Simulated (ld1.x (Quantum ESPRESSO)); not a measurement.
- Element: curium
- Generator: ld1.x (Quantum ESPRESSO) 7.5
- Type: norm-conserving Troullier–Martins (Kleinman–Bylander form)
- Functional: PBEsol
- Relativity: scalar-relativistic
- Frozen core: [Xe] 4f14 5d10 6s2
- Valence charge: 16
- Reference configuration: 5f6.5 6p6 6d1.5 7s2 7p0
- Partial waves: 7s (bound): rc 3.20 bohr; 6p (bound): rc 2.20 bohr; 5f (bound): rc 1.45 bohr; 6d (bound): rc 2.80 bohr
- Local potential: the d channel
- Core correction: a·sin(br)/r model core inside 0.70 bohr

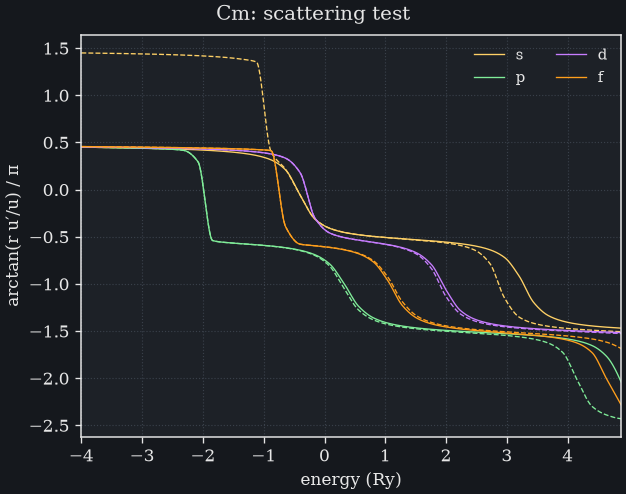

Unwrapped phase arctan(r u′/u) in units of π against energy, all-electron (solid) and pseudo (dashed); the pseudo phase is matched to the all-electron one at the reference energy. Here u = r R(r). A near-vertical step is a level narrower than the spacing of the points behind the curves.

Question: Over which energies does the pseudo-atom scatter like the all-electron atom (phases within 0.05 rad)?

Answer: s: between about -0.7 and 2.2 Ry; p: up to about -0.0 Ry; d: up to about 1.6 Ry; f: up to about 0.8 Ry.

Question: Does the potential have spurious states?

Answer: Going away from the reference energies, the phases part by more than π/2 in: s at about -1.0 Ry (below its reference energy, pseudo phase higher, at the flagged ghost); p at about 4.2 Ry (above its reference energy, pseudo phase lower); f at about 4.8 Ry (above its reference energy, pseudo phase higher). Such a step is either a state that only one of the two atoms has or an ordinary level shifted in energy. The separate test gives: ghost state below the valence levels: s at -12.2 eV.

Time and hardware: the run behind this needed 2.8 s on one thread (processor not recorded).
